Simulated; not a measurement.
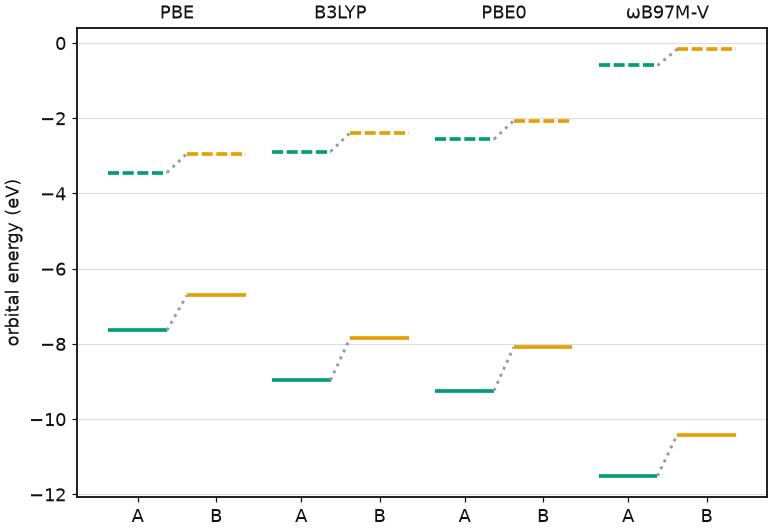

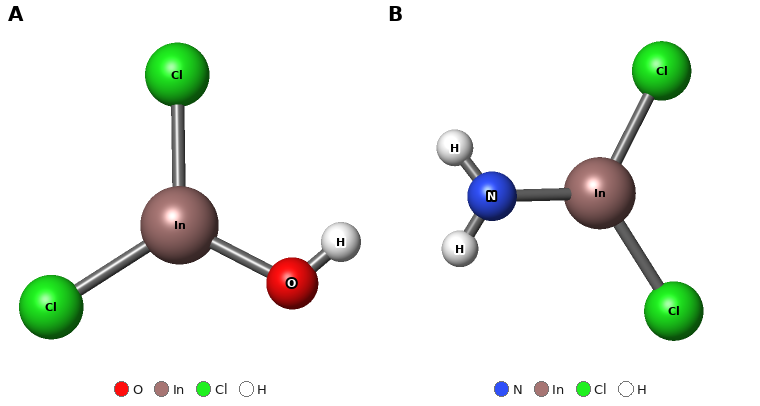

One change: A, InHOCl₂ (SMILES [OH][In]([Cl])[Cl]), becomes B, InNH₂Cl₂ (SMILES [NH2][In]([Cl])[Cl]). OH on In is replaced by NH₂. HOMO (solid) and LUMO (dashed) computed in def2-TZVPP at PBE0-D4/def2-TZVP geometries, both minima by their frequencies, gas phase.

Question: What does the change do to HOMO and LUMO?

Answer: PBE: the HOMO rises by 0.93 eV, the LUMO rises by 0.50 eV, and the separation goes from 4.19 to 3.76 eV. B3LYP: the HOMO rises by 1.12 eV, the LUMO rises by 0.50 eV, and the separation goes from 6.08 to 5.45 eV. PBE0: the HOMO rises by 1.15 eV, the LUMO rises by 0.49 eV, and the separation goes from 6.68 to 6.02 eV. ωB97M-V: the HOMO rises by 1.10 eV, the LUMO rises by 0.43 eV, and the separation goes from 10.92 to 10.25 eV.

Question: Do the functionals agree on the effect?

Answer: They agree on the direction for both levels; the HOMO shift lies between 0.93 and 1.15 eV and the LUMO shift between 0.43 and 0.50 eV, while the separations themselves differ by up to 6.7 eV between functionals.

Note: core potentials past krypton; spin-orbit coupling is left out, and with In it can shift these values.
